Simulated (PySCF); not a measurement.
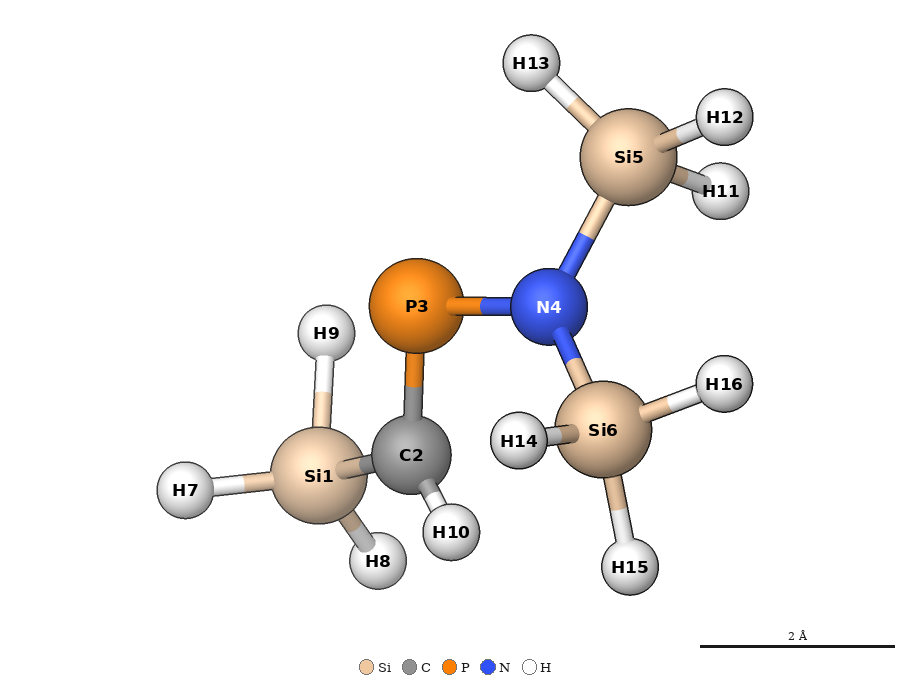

The atoms are numbered. Geometry: a frame of a GFN2-xTB molecular-dynamics simulation, not a minimum.

Which atoms are bonded, and how long are the bonds?

```
   bond  length (Å)   order
 Si1–C2       1.874  single
 Si1–H7       1.425  single
 Si1–H8       1.511  single
 Si1–H9       1.579  single
  C2–P3       1.643  double
 C2–H10       1.051  single
  P3–N4       1.806  single
 N4–Si5       1.757  single
 N4–Si6       1.797  single
Si5–H11       1.562  single
Si5–H12       1.476  single
Si5–H13       1.409  single
Si6–H14       1.348  single
Si6–H15       1.490  single
Si6–H16       1.475  single
```

Run time: the PBE0/pcSseg-1 NMR shielding run behind this (16 atoms in its input) took 64 s of wall time on one thread (processor not recorded).
